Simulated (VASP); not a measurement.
**A slab model of W(110)-c(2x2)-Na, hollow site**

Aim: model W(110)-c(2x2)-Na, hollow site by a slab and find how far its highest filled level lies below the vacuum.

Program: VASP 6.6.1. Level of theory: LDA; plane waves and PAW (W, Na). Results are calculated unless marked as measured.

## (1) Set-up

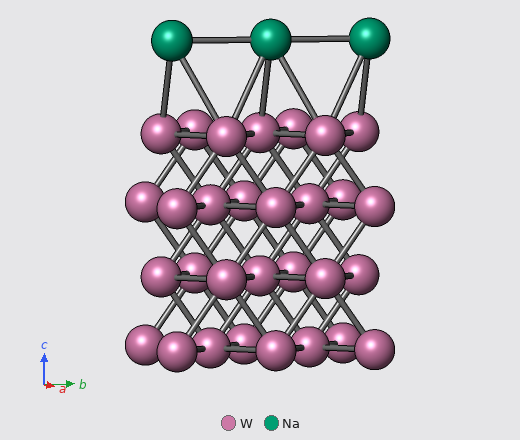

Start, viewed from the side, with the c axis up; tungsten pink, sodium teal. 1×2×1 cells are drawn. Some periodic images of atoms are drawn too.

The cell holds 9 atoms: 8 W and 1 Na. Cell: a = 4.469 Å, b = 3.160 Å, c = 26.683 Å, α = 90.0°, β = 90.0°, γ = 90.0°. Vacuum lies along c.

## (2) Surface relaxation

All atoms relax at the fixed cell.

Input file INCAR:

```
SYSTEM = NaW8
PREC = Normal
ENCUT = 300
EDIFF = 1E-05
NELM = 120
ISMEAR = -1
SIGMA = 0.1
LREAL = .FALSE.
ALGO = Fast
GGA = CA
NBANDS = 33
LASPH = .TRUE.
LORBIT = 11
LWAVE = .FALSE.
LCHARG = .FALSE.
KPAR = 4
IBRION = 2
NSW = 40
ISIF = 2
EDIFFG = -0.03
POTIM = 0.4
MAXMIX = 40
IDIPOL = 3
LDIPOL = .TRUE.
DIPOL = 0.5 0.5 0.471
```

Input file POSCAR:

```
NaW8
1.0
    4.4689148571      0.0000000000      0.0000000000
    0.0000000000      3.1600000000      0.0000000000
    0.0000000000      0.0000000000     26.6833161240
W Na
8 1
Direct
    0.0000000000      0.0000000000      0.3185511111
    0.5000000000      0.5000000000      0.3185511111
    0.0000000000      0.5000000000      0.4022909813
    0.5000000000      0.0000000000      0.4022909813
    0.0000000000      0.0000000000      0.4860308515
    0.5000000000      0.5000000000      0.4860308515
    0.0000000000      0.5000000000      0.5697707217
    0.5000000000      0.0000000000      0.5697707217
    0.8400000000      0.0000000000      0.6814488889
```

Input file KPOINTS:

```
Automatic mesh
0
Gamma
6 9 1
0 0 0
```

Potentials, in the order of the species: W and Na (LDA family, release 64).

The run is started by

```
> mpirun -np 4 vasp_std
```

Output:

```text
[banner, memory and clock lines left out]
running    4 mpi-ranks, on    1 nodes
 distrk:  each k-point on    1 cores,    4 groups
 distr:  one band on    1 cores,    1 groups

 POSCAR found type information on POSCAR W Na
 POSCAR found :  2 types and       9 ions
 LDA part: xc-table for (Slater(with rela. corr.)+CA(PZ))
 , standard interpolation
 POSCAR, INCAR and KPOINTS ok, starting setup
 FFT: planning ... GRIDC
 FFT: planning ... GRID_SOFT
 FFT: planning ... GRID
 WAVECAR not read
 entering main loop
       N       E                     dE             d eps       ncg     rms          rms(c)
DAV:   1     0.180916744558E+03    0.18092E+03   -0.12910E+04  1320   0.741E+02
DAV:   2    -0.856939956240E+02   -0.26661E+03   -0.25171E+03  1905   0.184E+02
DAV:   3    -0.114256394183E+03   -0.28562E+02   -0.27224E+02  1679   0.647E+01
DAV:   4    -0.116220275114E+03   -0.19639E+01   -0.19249E+01  2184   0.163E+01
DAV:   5    -0.116293412446E+03   -0.73137E-01   -0.72289E-01  2175   0.292E+00    0.562E+01
RMM:   6    -0.110998733526E+03    0.52947E+01   -0.10252E+01  1407   0.112E+01    0.251E+01
RMM:   7    -0.117703522146E+03   -0.67048E+01   -0.24477E+01  1664   0.141E+01    0.121E+01
RMM:   8    -0.124794387175E+03   -0.70909E+01   -0.35514E+01  1846   0.149E+01    0.144E+01
RMM:   9    -0.109223555510E+03    0.15571E+02   -0.10311E+01  1546   0.935E+00    0.402E+00
RMM:  10    -0.109150272598E+03    0.73283E-01   -0.19790E+00  1820   0.459E+00    0.265E+00
RMM:  11    -0.108962377948E+03    0.18789E+00   -0.62128E-01  1785   0.192E+00    0.150E+00
RMM:  12    -0.108946293034E+03    0.16085E-01   -0.21344E-01  1890   0.104E+00    0.114E+00
RMM:  13    -0.108936973835E+03    0.93192E-02   -0.77126E-02  1790   0.609E-01    0.489E-01
RMM:  14    -0.108935642039E+03    0.13318E-02   -0.37189E-02  1760   0.404E-01    0.157E-01
RMM:  15    -0.108935286671E+03    0.35537E-03   -0.86836E-03  1934   0.205E-01    0.113E-01
RMM:  16    -0.108935061540E+03    0.22513E-03   -0.35988E-03  1734   0.119E-01    0.620E-02
RMM:  17    -0.108935377286E+03   -0.31575E-03   -0.15119E-03  1838   0.650E-02    0.332E-02
RMM:  18    -0.108935373926E+03    0.33596E-05   -0.53996E-04  1548   0.379E-02    0.114E-02
RMM:  19    -0.108935509604E+03   -0.13568E-03   -0.36033E-04  1143   0.219E-02    0.899E-03
RMM:  20    -0.108935624393E+03   -0.11479E-03   -0.16267E-04   962   0.155E-02    0.825E-03
RMM:  21    -0.108935704417E+03   -0.80024E-04   -0.15124E-04   917   0.121E-02    0.582E-03
RMM:  22    -0.108935758541E+03   -0.54124E-04   -0.77269E-05   903   0.102E-02    0.233E-03
RMM:  23    -0.108935782311E+03   -0.23770E-04   -0.75214E-05   813   0.813E-03    0.147E-03
RMM:  24    -0.108935793106E+03   -0.10795E-04   -0.40136E-05   690   0.647E-03    0.106E-03
RMM:  25    -0.108935799168E+03   -0.60615E-05   -0.42905E-05   559   0.523E-03
   1 F= -.10893580E+03 E0= -.10882155E+03  d E =-.108936E+03
 curvature:   0.00 expect dE= 0.000E+00 dE for cont linesearch  0.000E+00
 trial: gam= 0.00000 g(F)=  0.190E+00 g(S)=  0.000E+00 ort = 0.000E+00 (trialstep = 0.100E+01)
 search vector abs. value=  0.190E+00
 bond charge predicted
       N       E                     dE             d eps       ncg     rms          rms(c)
DAV:   1    -0.109057448308E+03   -0.12166E+00   -0.19687E+01  1322   0.184E+01    0.116E+00
RMM:   2    -0.109150660605E+03   -0.93212E-01   -0.36764E-01  1436   0.224E+00    0.110E+00
RMM:   3    -0.109102383346E+03    0.48277E-01   -0.24397E-01  1606   0.136E+00    0.594E-01
RMM:   4    -0.109069201893E+03    0.33181E-01   -0.59094E-02  1473   0.880E-01    0.446E-01
RMM:   5    -0.109065742616E+03    0.34593E-02   -0.11055E-02  1586   0.387E-01    0.120E-01
RMM:   6    -0.109066449391E+03   -0.70678E-03   -0.47700E-03  1880   0.169E-01    0.936E-02
RMM:   7    -0.109067344467E+03   -0.89508E-03   -0.14354E-03  1769   0.827E-02    0.710E-02
RMM:   8    -0.109067598144E+03   -0.25368E-03   -0.59517E-04  1670   0.532E-02    0.460E-02
RMM:   9    -0.109067915727E+03   -0.31758E-03   -0.24602E-04  1364   0.324E-02    0.319E-02
RMM:  10    -0.109068182080E+03   -0.26635E-03   -0.19838E-04  1224   0.234E-02    0.164E-02
RMM:  11    -0.109068296382E+03   -0.11430E-03   -0.17747E-04  1032   0.166E-02    0.917E-03
RMM:  12    -0.109068348800E+03   -0.52418E-04   -0.51463E-05   954   0.142E-02    0.548E-03
RMM:  13    -0.109068376977E+03   -0.28177E-04   -0.31459E-05   898   0.119E-02    0.200E-03
RMM:  14    -0.109068384570E+03   -0.75934E-05   -0.22063E-05   812   0.904E-03
   2 F= -.10906838E+03 E0= -.10895359E+03  d E =-.132585E+00
[... from here on, the cycles between the ionic steps are left out ...]
   3 F= -.10908973E+03 E0= -.10897423E+03  d E =-.153933E+00
   4 F= -.10914770E+03 E0= -.10903353E+03  d E =-.579659E-01
   5 F= -.10921141E+03 E0= -.10910021E+03  d E =-.121679E+00
   6 F= -.10923661E+03 E0= -.10912488E+03  d E =-.251976E-01
   7 F= -.10924855E+03 E0= -.10913627E+03  d E =-.371383E-01
   8 F= -.10926570E+03 E0= -.10915364E+03  d E =-.171521E-01
   9 F= -.10929665E+03 E0= -.10918540E+03  d E =-.481011E-01
  10 F= -.10929901E+03 E0= -.10918816E+03  d E =-.504608E-01
  11 F= -.10930778E+03 E0= -.10919940E+03  d E =-.876480E-02
  12 F= -.10930856E+03 E0= -.10919969E+03  d E =-.954556E-02
  13 F= -.10931010E+03 E0= -.10920133E+03  d E =-.154284E-02
  14 F= -.10931218E+03 E0= -.10920364E+03  d E =-.362227E-02
  15 F= -.10931359E+03 E0= -.10920496E+03  d E =-.141303E-02
  16 F= -.10931654E+03 E0= -.10920769E+03  d E =-.435742E-02
  17 F= -.10931691E+03 E0= -.10920768E+03  d E =-.473500E-02
  18 F= -.10931764E+03 E0= -.10920856E+03  d E =-.545806E-02
  19 F= -.10931861E+03 E0= -.10920951E+03  d E =-.973461E-03
  20 F= -.10932101E+03 E0= -.10921192E+03  d E =-.337291E-02
  21 F= -.10932359E+03 E0= -.10921449E+03  d E =-.595754E-02
  22 F= -.10932628E+03 E0= -.10921752E+03  d E =-.268586E-02
  23 F= -.10932921E+03 E0= -.10922118E+03  d E =-.561479E-02
  24 F= -.10933134E+03 E0= -.10922338E+03  d E =-.213203E-02
  25 F= -.10933613E+03 E0= -.10922841E+03  d E =-.692101E-02
  26 F= -.10933806E+03 E0= -.10923089E+03  d E =-.885445E-02
  27 F= -.10933862E+03 E0= -.10923126E+03  d E =-.941233E-02
  28 F= -.10934403E+03 E0= -.10923674E+03  d E =-.540953E-02
  29 F= -.10934769E+03 E0= -.10924049E+03  d E =-.906426E-02
  30 F= -.10935086E+03 E0= -.10924435E+03  d E =-.317322E-02
  31 F= -.10935093E+03 E0= -.10924453E+03  d E =-.324484E-02
  32 F= -.10935134E+03 E0= -.10924482E+03  d E =-.411157E-03
  33 F= -.10935140E+03 E0= -.10924491E+03  d E =-.469726E-03
  34 F= -.10935140E+03 E0= -.10924490E+03  d E =-.471435E-03
  35 F= -.10935140E+03 E0= -.10924490E+03  d E =-.474788E-03
 curvature:  -0.69 expect dE=-0.111E-03 dE for cont linesearch -0.488E-08
 trial: gam= 0.26772 g(F)=  0.160E-03 g(S)=  0.000E+00 ort =-0.293E-05 (trialstep = 0.186E+01)
 search vector abs. value=  0.245E-03
 bond charge predicted
       N       E                     dE             d eps       ncg     rms          rms(c)
DAV:   1    -0.109351534721E+03   -0.13053E-03   -0.76222E-02  1324   0.117E+00    0.497E-02
RMM:   2    -0.109351531722E+03    0.29990E-05   -0.80947E-04  1395   0.134E-01    0.503E-02
RMM:   3    -0.109351495195E+03    0.36527E-04   -0.32708E-04  1670   0.607E-02    0.303E-02
RMM:   4    -0.109351486463E+03    0.87321E-05   -0.86625E-05  1424   0.315E-02
  36 F= -.10935149E+03 E0= -.10924496E+03  d E =-.817147E-04
 trial-energy change:   -0.000082  1 .order   -0.000130   -0.000296    0.000036
 step:   1.3269(harm=  1.6559)  dis= 0.00196  next Energy=  -109.351493 (dE=-0.881E-04)
 reached required accuracy - stopping structural energy minimisation
```

Wall time 7.7 min (4 MPI ranks of Intel Xeon Platinum 8259CL at 2.50GHz (Skylake/Cascade Lake), shared host); peak memory 0.88 GiB; 27 min of CPU time.

The logs omit lines about the potential files and the build; timing stands in the text.

OUTCAR, selected parts (step 2):

```text
ion  position               nearest neighbor table
   1  0.000  0.000  0.319-   2 2.74   2 2.74   2 2.74   2 2.74   3 2.74   3 2.74   4 3.16   4 3.16

  LATTYP: Found a simple orthorhombic cell.
 ALAT       =     3.1600000000
 B/A-ratio  =     1.4142135624
 C/A-ratio  =     8.4440873810

 Subroutine GETGRP returns: Found  2 space group operations
 (whereof  2 operations were pure point group operations)

The static configuration has the point symmetry C_1h.

 Found     20 irreducible k-points:

   k-points           NKPTS =     20   k-points in BZ     NKDIM =     20   number of bands    NBANDS=     33

   dimension x,y,z NGX =    20 NGY =   14 NGZ =  120
   dimension x,y,z NGXF=    40 NGYF=   28 NGZF=  240

   ENCUT  =  300.0 eV  22.05 Ry    4.70 a.u.   6.31  4.46 37.68*2*pi/ulx,y,z

   NELECT =      49.0000    total number of electrons

 k-points in reciprocal lattice and weights: Automatic mesh
   0.00000000  0.00000000  0.00000000       0.019
   0.16666667  0.00000000  0.00000000       0.037
   0.33333333  0.00000000  0.00000000       0.037
   0.50000000  0.00000000  0.00000000       0.019
   0.00000000  0.11111111  0.00000000       0.037
   0.16666667  0.11111111  0.00000000       0.074
   0.33333333  0.11111111  0.00000000       0.074
   0.50000000  0.11111111  0.00000000       0.037
   0.00000000  0.22222222  0.00000000       0.037
[...]
0.33333333  0.44444444  0.00000000       0.074
   0.50000000  0.44444444  0.00000000       0.037

 dipolmoment           0.000000      0.000000     -0.205332 electrons x Angstroem

 average (electrostatic) potential at core
       1 -45.3926       2 -45.3955       3 -45.5004       4 -45.5001       5 -45.4592
       6 -45.4740       7 -45.2557       8 -45.4271       9 -44.2390

 E-fermi :   0.5027

 k-point     1 :       0.0000    0.0000    0.0000
  band No.  band energies     occupation
    ...
     19      -0.8087      2.00000
     20      -0.7103      1.99999
     21      -0.6223      1.99997
     22      -0.2851      1.99924
     23       0.5640      0.70286
     24       1.0248      0.01075
     25       1.0644      0.00725
     26       1.0950      0.00534
     27       1.3718      0.00034
     28       1.5922      0.00004
    ...

 k-point     2 :       0.1667    0.0000    0.0000
  band No.  band energies     occupation
    ...
     20      -0.6883      1.99999
     21      -0.4883      1.99990
     22      -0.4627      1.99987
     23       0.1711      1.92997
     24       0.3154      1.73361
     25       0.7557      0.14765
     26       0.8970      0.03805
     27       1.2447      0.00120
     28       1.2768      0.00087
     29       1.4644      0.00013
    ...

 k-point     3 :       0.3333    0.0000    0.0000
  band No.  band energies     occupation
    ...
     22      -0.4240      1.99981
     23       0.0298      1.98248
     24       0.0305      1.98237
     25       0.0843      1.96999
     26       0.3349      1.68548
     27       0.6289      0.44144
     28       0.7537      0.15037
     29       0.9476      0.02311
     30       1.0652      0.00719
     31       1.2784      0.00086
    ...

  Total      -10.7484731    -14.0807562     -0.3588132      0.0000000      0.0000000      0.1468760
  in kB      -45.7012830    -59.8697711     -1.5256328      0.0000000      0.0000000      0.6244998
  external PRESSURE =     -35.6988956 kB  Pullay stress =       0.0000000 kB

  energy-cutoff  :      300.00
  volume of cell :      376.82
      direct lattice vectors                 reciprocal lattice vectors
     4.468914857  0.000000000  0.000000000     0.223767969  0.000000000  0.000000000
     0.000000000  3.160000000  0.000000000     0.000000000  0.316455696  0.000000000
     0.000000000  0.000000000 26.683316124     0.000000000  0.000000000  0.037476601

 POSITION                                       TOTAL-FORCE (eV/Angst)
 -----------------------------------------------------------------------------------
      4.39540      0.00000      8.69282        -0.017752      0.000000     -0.000327
      2.15994      1.58000      8.69490        -0.003142      0.000000      0.001965
      4.39208      1.58000     10.80063         0.004106      0.000000     -0.005905
      2.15789      0.00000     10.80436        -0.001159      0.000000     -0.007286
      4.38878      0.00000     12.99645        -0.004359      0.000000      0.006624
      2.15404      1.58000     13.00468        -0.001500      0.000000      0.004662
      4.38536      1.58000     15.11100         0.002343      0.000000     -0.000720
      2.14992      0.00000     15.16713         0.021380      0.000000      0.000726
      4.38397      0.00000     17.72483         0.000083      0.000000      0.000261
 -----------------------------------------------------------------------------------
    total drift:                                0.000323     -0.000000      0.001199

  FREE ENERGIE OF THE ION-ELECTRON SYSTEM (eV)
  ---------------------------------------------------
  free  energy   TOTEN  =      -109.3514864625 eV

  energy  without entropy=     -109.1384413992  energy(sigma->0) =     -109.24496393

 reached required accuracy - stopping structural energy minimisation

 vacuum level on the upper side and lower side of the slab         2.931         5.555

 total charge
# of ion       s       p       d       tot
------------------------------------------
    1        0.692   0.542   4.185   5.419
    2        0.692   0.542   4.183   5.418
    3        0.697   0.719   4.339   5.754
    4        0.696   0.720   4.336   5.752
    5        0.693   0.710   4.337   5.740
    6        0.689   0.709   4.317   5.715
    7        0.692   0.583   4.222   5.497
    8        0.680   0.553   4.155   5.388
    9        0.113   0.039   0.000   0.152
--------------------------------------------------
tot          5.646   5.116  34.074  44.836

[... 3 further parts left out ...]
```

CONTCAR:

```
NaW8
   1.00000000000000
     4.4689148570999997    0.0000000000000000    0.0000000000000000
     0.0000000000000000    3.1600000000000001    0.0000000000000000
     0.0000000000000000    0.0000000000000000   26.6833161240000010
  W               Na
     8     1
Direct
     0.9835493267446109    0.0000000000000000    0.3257774881428371
     0.4833259453588517    0.5000000000000000    0.3258552520164215
     0.9828058603183815    0.5000000000000000    0.4047707830174830
     0.4828676236539460    0.0000000000000000    0.4049108210069932
     0.9820678027849807    0.0000000000000000    0.4870628925301602
     0.4820043234828314    0.5000000000000000    0.4873710515017480
     0.9813041132304537    0.5000000000000000    0.5663090754515769
     0.4810829449397291    0.0000000000000000    0.5684124239658693
     0.9809920594862191    0.0000000000000000    0.6642664324669083
```

This run has no spin polarisation. Its electron count is odd, so without a moment it is a metal by construction. The data sets W and Na keep the semicore shell frozen, which is cheaper and a little less accurate. The run keeps the 2 symmetry operations of its start, so it cannot find a distortion of lower symmetry.

The steps of the relaxation (22 of 36):

| step | energy less that of the first step (eV) | largest force (eV/Å) |
| --- | --- | --- |
| 1 | 0.0000 | 1.1269 |
| 3 | -0.1539 | 0.5589 |
| 4 | -0.2119 | 0.4986 |
| 6 | -0.3008 | 0.4382 |
| 8 | -0.3299 | 0.3368 |
| 9 | -0.3609 | 0.3240 |
| 11 | -0.3720 | 0.1634 |
| 13 | -0.3743 | 0.1308 |
| 14 | -0.3764 | 0.1131 |
| 16 | -0.3807 | 0.1136 |
| 18 | -0.3818 | 0.1692 |
| 19 | -0.3828 | 0.1443 |
| 21 | -0.3878 | 0.1510 |
| 23 | -0.3934 | 0.1569 |
| 24 | -0.3955 | 0.1353 |
| 26 | -0.4023 | 0.2438 |
| 28 | -0.4082 | 0.1295 |
| 29 | -0.4119 | 0.1290 |
| 31 | -0.4151 | 0.0595 |
| 33 | -0.4156 | 0.0351 |
| 34 | -0.4156 | 0.0385 |
| 36 | -0.4157 | 0.0214 |

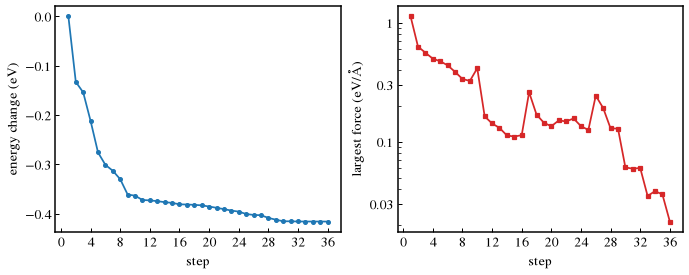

Energy and largest force along the relaxation.

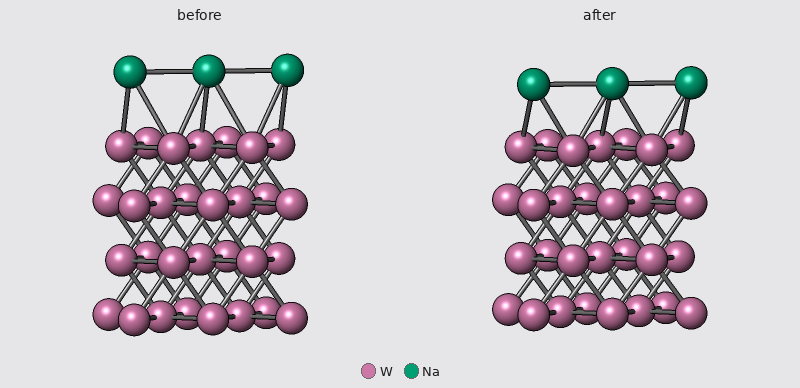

The structure before and after the relaxation, drawn at the same scale.

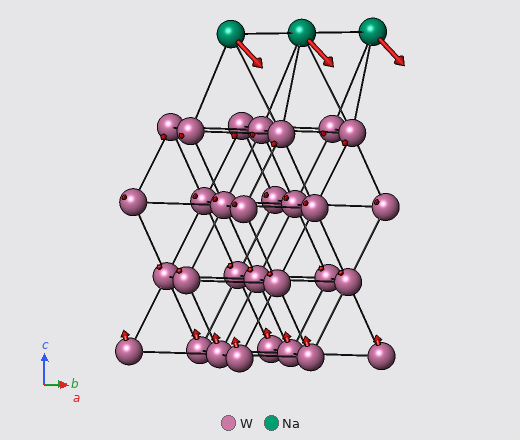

Displacements in the relaxation, exaggerated; the longest in the cell stands for 0.78 Å. 1×2×1 cells are drawn. Some periodic images of atoms are drawn too.

The atoms that moved most (Å):

| atom | dx | dy | dz | length |
| --- | --- | --- | --- | --- |
| Na9 | 0.630 | 0.000 | -0.458 | 0.779 |
| W2 | -0.075 | 0.000 | 0.195 | 0.209 |
| W1 | -0.074 | 0.000 | 0.193 | 0.206 |
| W7 | -0.084 | 0.000 | -0.092 | 0.125 |
| W4 | -0.077 | 0.000 | 0.070 | 0.104 |
| W3 | -0.077 | 0.000 | 0.066 | 0.101 |
| W8 | -0.085 | 0.000 | -0.036 | 0.092 |
| W6 | -0.080 | 0.000 | 0.036 | 0.088 |

Final coordinates:

```cif
data_structure
_symmetry_space_group_name_H-M 'P 1'
_symmetry_Int_Tables_number 1
_cell_length_a 4.4689
_cell_length_b 3.1600
_cell_length_c 26.6833
_cell_angle_alpha 90.000
_cell_angle_beta 90.000
_cell_angle_gamma 90.000
_cell_volume 376.82
loop_
_atom_site_label
_atom_site_type_symbol
_atom_site_fract_x
_atom_site_fract_y
_atom_site_fract_z
_atom_site_occupancy
W1 W 0.98355 0.00000 0.32578 1
W2 W 0.48333 0.50000 0.32586 1
W3 W 0.98281 0.50000 0.40477 1
W4 W 0.48287 0.00000 0.40491 1
W5 W 0.98207 0.00000 0.48706 1
W6 W 0.48200 0.50000 0.48737 1
W7 W 0.98130 0.50000 0.56631 1
W8 W 0.48108 0.00000 0.56841 1
Na9 Na 0.98099 0.00000 0.66427 1
```

This step gave:

```yaml
electronic_cycles: 256
electrons: 49
free_energy_toten: -109.3515 eV
energy_at_zero_smearing: -109.2450 eV
fermi_energy: 0.5027 eV
metallic: yes
dipole_moment: 0, 0, -0.2053 e·Å
```

The run ended after 36 ionic steps, 0.416 eV below its first step, once the forces on the free atoms met EDIFFG = -0.03.

VASP counts the dipole in electrons times Å, so a positive number points the physical dipole along −c.

(Part 1 of 3 ends here.)

[Lines on the potential files, build, host, timing and source positions are cut from VASP's logs without a mark.]

[Logs are printed without paths, hosts, clocks, repeated set-up lines and the standing remarks that a program may print on its own settings, such as how far it seeks lower states.]

[Hosts, paths, dates, database ids (printed as entryN), source tags and the programs' standing remarks are cut or masked in the printed files.]

[Runs that stopped without an error message from VASP are left out.]

[In band tables of VASP the shares of atoms and orbitals are scaled to a sum of 1 inside the atoms' spheres.]
